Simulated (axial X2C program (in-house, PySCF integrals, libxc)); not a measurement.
Run report: InPd, relativistic diatomic calculation

System: InPd, single determinant with M_S = 1/2 and |Λ| = 0.
Method: BLYP, spin-free X2C-1e, In dyall-cv3z, Pd dyall-cv3z (cores contracted) (axial X2C program (in-house, PySCF integrals, libxc)).

## Input
```
{"zs": [49, 46], "q": 0, "bas": ["dyall-cv3z", "dyall-cv3z"], "levels": ["PBE0", "HF", "BLYP"], "cc": true, "r0": 2.62, "thr": -1.0, "nmax": 90, "npts": 10, "nst": 2, "ntry": 6}
```

The line is the task of a batch: nuclear charges, charge, bases, the levels to run, a first guess of the distance and further settings. This report covers BLYP without spin-orbit coupling. The log is that of the reference distance 2.495 Å.

The run was one of a batch that the task file lists, launched with:
```bash
python <driver script> task.json out
```

## Output
```
spin-free X2C-1e  BLYP
basis functions 279  fitting functions 1322  grid points 5801
iter        total energy     max residual
   1     -10926.816469922     1.49e-01
   2     -10926.823246513     9.64e-02
   3     -10926.827800651     2.67e-02
   4     -10926.827813390     1.59e-02
   5     -10926.828458713     5.10e-03
   6     -10926.828479177     1.71e-03
   7     -10926.828489141     4.87e-04
   8     -10926.828490496     7.04e-04
   9     -10926.828491418     7.71e-05
  10     -10926.828491469     4.20e-05
  11     -10926.828491480     2.52e-05
  12     -10926.828491482     6.43e-06
converged
one-electron -16008.67567598  Coulomb 4910.83103818  exact exchange 0.00000000  xc functional -307.04615164  nuclear repulsion 478.06229796
```

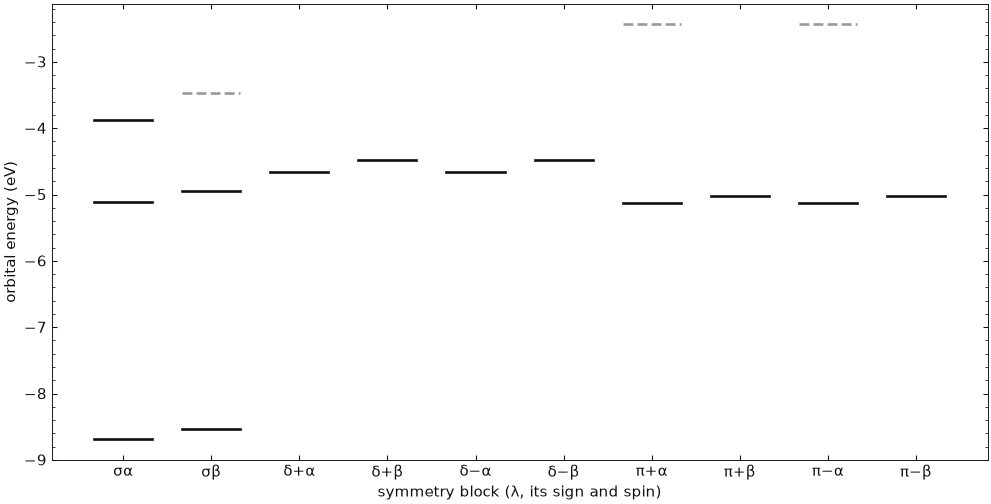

Figure 1. Orbital energies near the frontier at 2.50 Å, filled (solid) and empty (dashed); a label such as π−α means λ = −1 and α spin. The highest filled orbital (σα; 47 % In p, 43 % Pd s) lies at −3.87 eV, the lowest empty one (σβ; 46 % In p, 43 % Pd s) at −3.47 eV.

## Outcome

| quantity | value |
| --- | --- |
| outcome | not converged in a step after the SCF shown |
| largest ⟨S²⟩ along the curve | 0.75 |
| hardware | 1 thread of Arm Neoverse V1, 24 GiB of memory available, shared host |
| wall time | 8 s |
| peak memory | 0.95 GiB |

## Diagnosis

The SCF whose log is shown converged, but a later step did not. The run therefore gave no full result.
